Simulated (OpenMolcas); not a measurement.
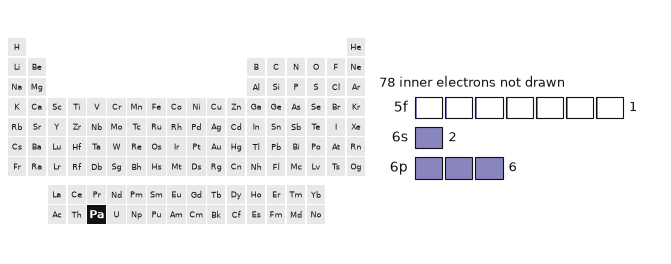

Figure 1. Left, the place of protactinium in the periodic table; right, the outer shells of the leading configuration of the lowest level: a box for each of the 2l + 1 orbitals, shaded by the share of the shell that is filled, with the electron count at the right.

## Run report: Pa⁴⁺ complex, multiconfigurational calculation

System: Pa⁴⁺ with 8 ligands (O; cube, 2.54 Å), neutralised by 8 outer point charges of +1.5 e, whose field is part of the energies.
Method: state-averaged SS-CASPT2, IPEA shift 0.25, imaginary shift 0.1 hartree, closed shells 6s 6p of the metal and the valence shells of the ligands correlated, active space 1 electron in the shell 5f, basis ANO-RCC-VDZP on the metal and ANO-RCC-VDZP on the ligands, DKH2 scalar Hamiltonian, spin-orbit coupling by RASSI with atomic mean-field integrals (OpenMolcas).

### The input
```
&GATEWAY
Coord
9

Pa 0.0 0.0 0.0
O 1.466470 1.466470 1.466470
O 1.466470 1.466470 -1.466470
O 1.466470 -1.466470 1.466470
O 1.466470 -1.466470 -1.466470
O -1.466470 1.466470 1.466470
O -1.466470 1.466470 -1.466470
O -1.466470 -1.466470 1.466470
O -1.466470 -1.466470 -1.466470
Basis=Pa.ANO-RCC-VDZP,O.ANO-RCC-VDZP
Group=XYZ
NoMove
AngMom=0.0 0.0 0.0
AMFI
RICD
XField
4 Angstrom 0
3.313991 3.313991 3.313991 1.500000
3.313991 3.313991 -3.313991 1.500000
3.313991 -3.313991 3.313991 1.500000
3.313991 -3.313991 -3.313991 1.500000
&SEWARD
&RASSCF
FileOrb=start.orb
Symmetry=2
Spin=2
nActEl=1 0 0
Inactive=41 42
Ras2=0 7
CIRoot=7 7 1
SDav=7
CIMx=300
Iter=150 100
PrWF=0.3
OrbListing=Nothing
MaxOrb=0
LevShft=1.0
>>> COPY $Project.JobIph JOB001
&RASSI
NrOfJobIphs=1 7
1 2 3 4 5 6 7
IphNames
JOB001
EJob
SpinOrbit
DIPRint=1.0
SOCoupling=1000.0
Subsets=2
Property=9
'ANGMOM' 1 'ANGMOM' 2 'ANGMOM' 3 'MLTPL  1' 1 'MLTPL  1' 2 'MLTPL  1' 3
'AMFI' 1 'AMFI' 2 'AMFI' 3
SOProperty=3
'ANGMOM' 1 'ANGMOM' 2 'ANGMOM' 3
>>> COPY JOB001 $Project.JobIph
&CASPT2
Multistate=7 1 2 3 4 5 6 7
NoMult
Frozen=24 23
IPEA=0.25
Imaginary=0.1
MaxIter=60
WThr=0.0 0.3 0.05
PrWF=0.5
NoMix
```

The file start.orb holds starting orbitals from an earlier step. A driver script formed the levels outside the program, from RASSI's spin-orbit matrix and the CASPT2 energies (for multi-state variants, the effective Hamiltonian), averaged over the components of each term or state. The log and the time are those of the CASPT2 step.

Command:
```bash
OMP_NUM_THREADS=1 MOLCAS_MEM=2457 MOLCAS_PROJECT=a pymolcas a.inp > a.log  # once for each step of the input, in one work folder
```

### The program's output (extracts)
```
--- CASPT2 ---
Orbital specifications:
      -----------------------

      Symmetry species                           1   2
                                                ag  au
      Frozen orbitals                           24  23
      Inactive orbitals                         17  19
      Active orbitals                            0   7
      Secondary orbitals                        57  49
      Deleted orbitals                           0   0
      Number of basis functions                 98  98
Type of calculation                        SS-CASPT2
      Fock operator                              state-specific
      IPEA shift                                 0.25
      Real shift                                 0.00
      Imaginary shift                            0.10
      The input orbitals will be transformed to quasi-canonical
Reference energy:      -27781.1227929282
      E2 (Non-variational):      -2.0850791009
      Shift correction:          -0.0032107473
      E2 (Variational):          -2.0882898483
      Total energy:          -27783.2110827765
      Residual norm:              0.0000008277
      Reference weight:           0.57368
      Contributions to the CASPT2 correlation energy
      Active & Virtual Only:         -0.0000000004
      One Inactive Excited:          -0.0442537762
      Two Inactive Excited:          -2.0408253243
Reference energy:      -27781.1227929282
      E2 (Non-variational):      -2.0850293633
      Shift correction:          -0.0032069003
      E2 (Variational):          -2.0882362637
      Total energy:          -27783.2110291918
      Residual norm:              0.0000007939
      Reference weight:           0.57374
      Contributions to the CASPT2 correlation energy
      Active & Virtual Only:         -0.0000000003
      One Inactive Excited:          -0.0441537685
      Two Inactive Excited:          -2.0408755945
::    CASPT2 Root  1     Total energy: -27783.21108278
::    CASPT2 Root  2     Total energy: -27783.21102919
::    CASPT2 Root  3     Total energy: -27783.21102857
::    CASPT2 Root  4     Total energy: -27783.20888994
::    CASPT2 Root  5     Total energy: -27783.20893595
::    CASPT2 Root  6     Total energy: -27783.20890280
::    CASPT2 Root  7     Total energy: -27783.19158181
```

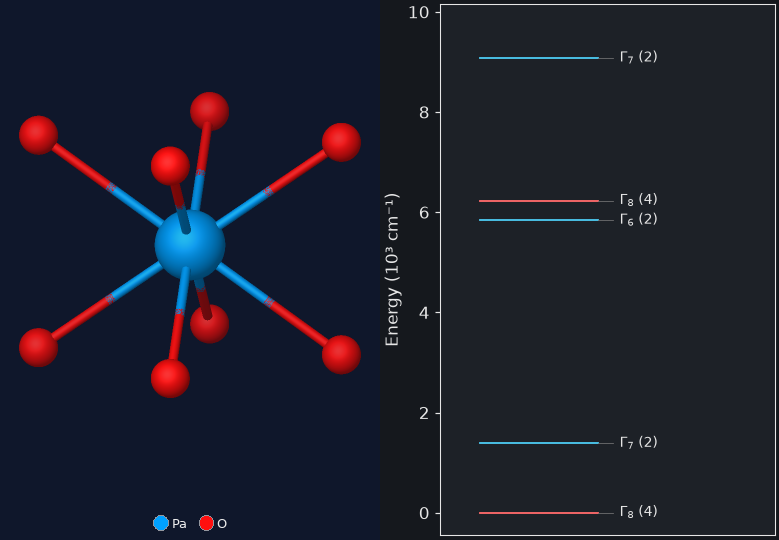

Figure 2. Pa⁴⁺ (5f) with 8 ligands, O²⁻, at 2.54 Å (arrangement: cube, Oh), neutralised by outer point charges of +1.5 e, and its levels. Labels give the representation in O, Td, D4 or D3 as the site allows (double group for half-integer spin) where it could be assigned and, in brackets, the degeneracy; spin-free states, where drawn, share the zero of the spin-orbit levels. The ground level is Γ₈, 4-fold degenerate, 100 % from states of spin multiplicity 2, effective J = 2.51, with |mJ| = 1/2 the largest share (50 %). The next level lies at 1,380 cm⁻¹ (Γ₇). The lowest J multiplet spreads over 1,380 cm⁻¹.

### Key numbers

- outcome: converged
- energy of the lowest spin-free term: −27783.21105 hartree
- energy of the lowest spin-orbit level: −27783.22607 hartree
- CASPT2 correlation energy: −2.0883 hartree
- largest spread among components of a term: 11.9 cm⁻¹
- lowest reference weight: 0.574
- hardware: 1 thread of Arm Neoverse V1, 24 GiB of memory available, shared host
- wall time: 66 s
- peak memory: 1.3 GiB

### Remarks

To bear in mind: covalent bonds, ligand orbitals missing from the active space; bare point charges leave oxide and sulfide ligands too diffuse, field too small; distances are set from ionic radii, not optimised.
